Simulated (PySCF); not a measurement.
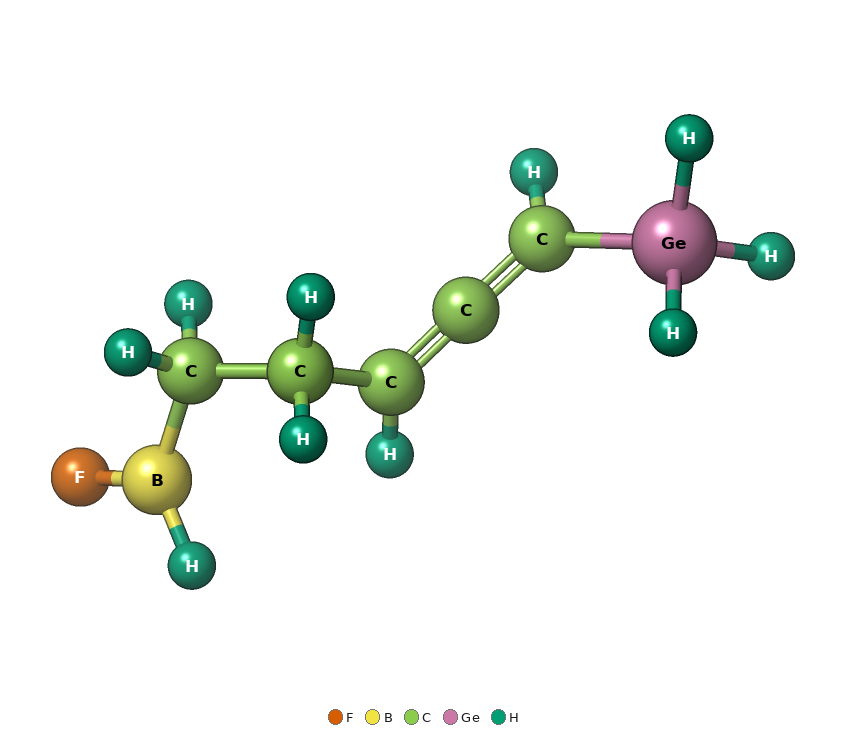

The computed structure is the end point of a GFN2-xTB optimisation. No frequency run is at hand to confirm it as a minimum. Properties computed with PBE0/pcSseg-1, gas phase (PySCF 2.14.0).

Give the HOMO energy (Kohn–Sham orbital) at this level.

Answer. −7.18 eV.

What is the dipole moment?

Answer. 0.92 D.

Give the HOMO–LUMO gap at this level.

Answer. 6.46 eV.

The geometry is semi-empirical. Around B, Ge such bond lengths and angles can be off by a tenth of an ångström or more and by several degrees, and values that hang on the shape move with them.

Time and hardware: the PBE0/pcSseg-1 NMR shielding run behind this (18 atoms in its input) took 89 s (wall time) on one thread of Arm Neoverse N1, with a peak memory of 1 GiB. The host was shared with other jobs.
